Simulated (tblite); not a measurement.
## Run report: C11H8S, geometry relaxation

C11H8S, computed with GFN2-xTB geometry optimisation, gas phase (tblite 0.8.0).

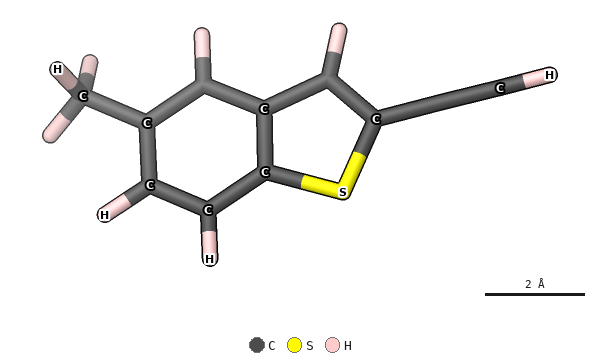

**Figure 1.** The structure as given in the input (stick view, seen at a tilt).

### Input file
```
{"job": {"xc": "GFN2-xTB", "basis": "xTB", "kind": "relax"}, "charge": 0, "multiplicity": 1}
C      5.174200     0.851200    -0.549600
C      4.024300     0.526400    -0.359200
C      2.688500     0.124400    -0.109600
C      1.583700     0.953900    -0.275500
C      0.344200     0.286500     0.046400
C     -0.991600     0.769400     0.005100
C     -2.062600    -0.062200     0.340500
C     -3.458600     0.475900     0.341400
C     -1.806900    -1.381200     0.740200
C     -0.512500    -1.882200     0.784200
C      0.556800    -1.038000     0.423500
S      2.232100    -1.436300     0.402000
H      6.169800     1.146300    -0.714400
H      1.659200     1.978100    -0.589600
H     -1.173300     1.810600    -0.281600
H     -3.587100     1.241700    -0.420800
H     -4.185300    -0.319400     0.120100
H     -3.705000     0.900500     1.312500
H     -2.635500    -2.028800     1.027200
H     -0.319600    -2.906000     1.090000
```

The first line tells a small driver script what to run in tblite; the rest is the geometry in Å.

Launched with:
```bash
OMP_NUM_THREADS=1 python <driver script> task.json out
```

### What the program printed
```
step      E/eV     max force
  0    -838.20755    2.149
  1    -838.29293    1.420
  2    -838.29522    2.274
  3    -838.32078    0.380
  4    -838.32740    0.387
  5    -838.33549    0.335
  6    -838.34375    0.165
  7    -838.34651    0.122
  8    -838.34933    0.121
  9    -838.35089    0.086
 10    -838.35182    0.061
 11    -838.35237    0.052
 12    -838.35283    0.043
 13    -838.35311    0.036
 14    -838.35311    0.036
 15    -838.35319    0.048
 16    -838.35325    0.078
 17    -838.35336    0.023
 18    -838.35342    0.020
 19    -838.35353    0.021
 20    -838.35359    0.026
 21    -838.35367    0.025
 22    -838.35373    0.020
 23    -838.35379    0.020
 24    -838.35382    0.016
 25    -838.35386    0.015
 26    -838.35389    0.014
 27    -838.35392    0.016
 28    -838.35395    0.014
 29    -838.35398    0.015
 30    -838.35401    0.015
 31    -838.35403    0.010
 32    -838.35405    0.011
 33    -838.35407    0.010
 34    -838.35409    0.015
 35    -838.35412    0.017
 36    -838.35415    0.013
 37    -838.35417    0.009
 38    -838.35419    0.009
 39    -838.35421    0.010
 40    -838.35423    0.011
 41    -838.35425    0.010
 42    -838.35427    0.013
 43    -838.35429    0.015
 44    -838.35432    0.015
 45    -838.35435    0.016
 46    -838.35438    0.018
 47    -838.35441    0.017
 48    -838.35443    0.015
 49    -838.35445    0.012
 50    -838.35447    0.009
 51    -838.35449    0.008
 52    -838.35450    0.006
 53    -838.35450    0.005
 54    -838.35451    0.006
 55    -838.35451    0.007
 56    -838.35452    0.006
 57    -838.35454    0.009
 58    -838.35455    0.010
 59    -838.35457    0.010
 60    -838.35459    0.014
 61    -838.35463    0.019
 62    -838.35467    0.020
 63    -838.35473    0.017
 64    -838.35480    0.024
 65    -838.35489    0.027
 66    -838.35499    0.029
 67    -838.35512    0.027
 68    -838.35525    0.024
 69    -838.35535    0.025
 70    -838.35531    0.058
 71    -838.35543    0.041
 72    -838.35550    0.020
 73    -838.35556    0.019
 74    -838.35493    0.164
 75    -838.35584    0.029
 76    -838.35596    0.023
 77    -838.33727    0.632
 78    -838.35603    0.021
 79    -838.35608    0.018
 80    -838.35574    0.184
 81    -838.35632    0.026
 82    -838.35638    0.017
 83    -838.35643    0.032
 84    -838.35647    0.027
 85    -838.35660    0.020
 86    -838.35667    0.027
 87    -838.35678    0.031
 88    -838.35687    0.024
 89    -838.35696    0.019
 90    -838.35702    0.020
 91    -838.35708    0.024
 92    -838.35709    0.039
 93    -838.35719    0.019
 94    -838.35725    0.024
 95    -838.35733    0.016
 96    -838.35739    0.015
 97    -838.35744    0.016
 98    -838.35747    0.018
 99    -838.35751    0.013
100    -838.35753    0.009
101    -838.35755    0.007
102    -838.35756    0.007
103    -838.35757    0.008
104    -838.35758    0.008
105    -838.35759    0.007
106    -838.35759    0.006
107    -838.35760    0.006
108    -838.35760    0.006
109    -838.35761    0.004
```

### Trajectory as extended XYZ (Å, eV, eV/Å), 5 of the 12 frames kept, from step=0 to step=109
```
20
Properties=species:S:1:pos:R:3:forces:R:3 step=0 energy=-838.20755
C     5.1742    0.8512   -0.5496   -0.7890  -0.2440   0.1490
C     4.0243    0.5264   -0.3592    0.2740  -0.1450   0.0790
C     2.6885    0.1244   -0.1096   -0.5350   1.9780  -0.6490
C     1.5837    0.9539   -0.2755    0.0470  -0.8970   0.3710
C     0.3442    0.2865    0.0464   -0.2640   1.0560  -0.4310
C    -0.9916    0.7694    0.0051    0.1850  -0.1910   0.0670
C    -2.0626   -0.0622    0.3405    0.8010   0.5050  -0.0400
C    -3.4586    0.4759    0.3414   -0.3510  -0.3350  -0.3210
C    -1.8069   -1.3812    0.7402    0.4590  -0.3070   0.0400
C    -0.5125   -1.8822    0.7842    0.1090   0.4050  -0.1510
C     0.5568   -1.0380    0.4235   -0.8660  -0.7000   0.3490
S     2.2321   -1.4363    0.4020    0.4460  -1.3740   0.3820
H     6.1698    1.1463   -0.7144   -0.1200  -0.0120  -0.0080
H     1.6592    1.9781   -0.5896   -0.0240  -0.0030  -0.0090
H    -1.1733    1.8106   -0.2816    0.0840  -0.4730   0.0950
H    -3.5871    1.2417   -0.4208    0.0820   0.0920   0.0770
H    -4.1853   -0.3194    0.1201    0.2400   0.1750   0.1660
H    -3.7050    0.9005    1.3125    0.0050   0.0240   0.0230
H    -2.6355   -2.0288    1.0272    0.2420   0.2140  -0.1170
H    -0.3196   -2.9060    1.0900   -0.0260   0.2320  -0.0730
20
Properties=species:S:1:pos:R:3:forces:R:3 step=29 energy=-838.35398
C     5.1289    0.8292   -0.5367   -0.0010  -0.0040   0.0010
C     3.9795    0.5312   -0.3489   -0.0010  -0.0020   0.0020
C     2.6459    0.1719   -0.1243    0.0080  -0.0010   0.0030
C     1.5452    0.9579   -0.2701    0.0120   0.0020  -0.0080
C     0.3338    0.2845    0.0427    0.0030   0.0060   0.0040
C    -0.9740    0.7709    0.0050   -0.0040  -0.0010   0.0010
C    -2.0294   -0.0486    0.3505   -0.0090  -0.0020  -0.0060
C    -3.4353    0.4719    0.3343   -0.0070   0.0000   0.0000
C    -1.7767   -1.3704    0.7383   -0.0060  -0.0010   0.0030
C    -0.4968   -1.8807    0.7835   -0.0030   0.0030   0.0020
C     0.5567   -1.0496    0.4357   -0.0010  -0.0010  -0.0060
S     2.2495   -1.4542    0.4105    0.0080  -0.0010   0.0010
H     6.1270    1.1043   -0.7049   -0.0080  -0.0070   0.0010
H     1.5944    1.9835   -0.5900    0.0020   0.0090  -0.0030
H    -1.1487    1.7931   -0.2976   -0.0040   0.0030  -0.0010
H    -3.5508    1.2551   -0.4116    0.0030  -0.0020   0.0070
H    -4.1427   -0.3261    0.1206    0.0040   0.0020   0.0000
H    -3.6872    0.8939    1.3081   -0.0010  -0.0060  -0.0020
H    -2.6086   -2.0047    1.0070   -0.0030  -0.0050   0.0010
H    -0.3159   -2.9023    1.0808    0.0080   0.0060   0.0000
20
Properties=species:S:1:pos:R:3:forces:R:3 step=59 energy=-838.35457
C     5.1370    0.8061   -0.5332   -0.0020   0.0020   0.0000
C     3.9803    0.5355   -0.3496    0.0000  -0.0010   0.0000
C     2.6443    0.1853   -0.1261    0.0000   0.0040  -0.0010
C     1.5426    0.9692   -0.2777   -0.0010   0.0010  -0.0010
C     0.3314    0.2950    0.0375    0.0050  -0.0020   0.0020
C    -0.9792    0.7759   -0.0006    0.0060  -0.0040  -0.0040
C    -2.0308   -0.0473    0.3485    0.0010   0.0000  -0.0010
C    -3.4402    0.4631    0.3371   -0.0050   0.0060   0.0000
C    -1.7734   -1.3674    0.7397   -0.0010  -0.0010   0.0000
C    -0.4916   -1.8717    0.7865    0.0000  -0.0010  -0.0010
C     0.5578   -1.0371    0.4355    0.0010   0.0000   0.0040
S     2.2510   -1.4390    0.4161   -0.0020   0.0050  -0.0040
H     6.1405    1.0615   -0.6986   -0.0010   0.0030  -0.0010
H     1.5898    1.9938   -0.6023    0.0060  -0.0040   0.0000
H    -1.1582    1.7966   -0.3072   -0.0050  -0.0070   0.0050
H    -3.5553    1.2737   -0.3781    0.0030   0.0070  -0.0070
H    -4.1389   -0.3317    0.0863    0.0020  -0.0020  -0.0080
H    -3.7062    0.8438    1.3238    0.0010  -0.0010   0.0100
H    -2.6037   -2.0037    1.0087    0.0010  -0.0050   0.0050
H    -0.3022   -2.8909    1.0866   -0.0090   0.0020   0.0020
20
Properties=species:S:1:pos:R:3:forces:R:3 step=79 energy=-838.35608
C     5.1388    0.8004   -0.5403    0.0120   0.0020  -0.0030
C     3.9805    0.5301   -0.3661   -0.0140  -0.0020   0.0080
C     2.6440    0.1824   -0.1415    0.0020  -0.0040   0.0000
C     1.5424    0.9658   -0.2958    0.0020   0.0000   0.0080
C     0.3323    0.2963    0.0337   -0.0020   0.0000  -0.0080
C    -0.9789    0.7772   -0.0048   -0.0030   0.0010  -0.0010
C    -2.0295   -0.0403    0.3580    0.0000  -0.0040  -0.0060
C    -3.4430    0.4586    0.3286    0.0080  -0.0020   0.0020
C    -1.7708   -1.3545    0.7702   -0.0020  -0.0050  -0.0110
C    -0.4899   -1.8602    0.8129    0.0030   0.0050   0.0100
C     0.5588   -1.0317    0.4439    0.0020   0.0030  -0.0010
S     2.2507   -1.4366    0.4163    0.0050   0.0010   0.0040
H     6.1441    1.0539   -0.6984   -0.0070   0.0030  -0.0060
H     1.5910    1.9871   -0.6306   -0.0040  -0.0030   0.0020
H    -1.1592    1.7942   -0.3219    0.0020   0.0000  -0.0050
H    -3.5219    1.3733   -0.2530    0.0050   0.0120   0.0010
H    -4.1050   -0.2898   -0.1020   -0.0020  -0.0080  -0.0080
H    -3.7896    0.6653    1.3410    0.0010   0.0040   0.0180
H    -2.5993   -1.9852    1.0575   -0.0050   0.0000  -0.0070
H    -0.3006   -2.8757    1.1250   -0.0020  -0.0010   0.0050
20
Properties=species:S:1:pos:R:3:forces:R:3 step=109 energy=-838.35761
C     5.1337    0.8036   -0.5609    0.0010   0.0010   0.0000
C     3.9805    0.5244   -0.3680    0.0000   0.0020   0.0000
C     2.6460    0.1761   -0.1338    0.0000   0.0000  -0.0030
C     1.5440    0.9546   -0.3092   -0.0010   0.0000   0.0020
C     0.3336    0.2903    0.0278    0.0000  -0.0020   0.0000
C    -0.9773    0.7717   -0.0209    0.0000   0.0000   0.0000
C    -2.0279   -0.0375    0.3578    0.0010   0.0010   0.0010
C    -3.4416    0.4597    0.3240    0.0020   0.0000  -0.0010
C    -1.7710   -1.3468    0.7879   -0.0020   0.0000  -0.0010
C    -0.4904   -1.8512    0.8451   -0.0010   0.0000   0.0020
C     0.5598   -1.0288    0.4658    0.0000  -0.0010   0.0020
S     2.2530   -1.4306    0.4574    0.0000  -0.0010  -0.0010
H     6.1342    1.0651   -0.7347    0.0010  -0.0020  -0.0010
H     1.5922    1.9686   -0.6652   -0.0010   0.0000   0.0000
H    -1.1550    1.7830   -0.3571   -0.0010   0.0020   0.0030
H    -3.4890    1.4747   -0.0620   -0.0010   0.0000   0.0000
H    -4.0560   -0.1823   -0.3058    0.0020  -0.0010  -0.0030
H    -3.8692    0.4487    1.3261   -0.0010   0.0010   0.0000
H    -2.6017   -1.9719    1.0811   -0.0010   0.0000   0.0000
H    -0.3030   -2.8606    1.1776    0.0020   0.0020   0.0000
```

### Key numbers

- outcome: converged
- total energy: −838.3576 eV
- hardware: 1 CPU thread, shared host
- wall time: 1.6 s
- peak memory: 0.2 GiB

Hardware used: one thread of Arm Neoverse N1. The machine was shared with other jobs.
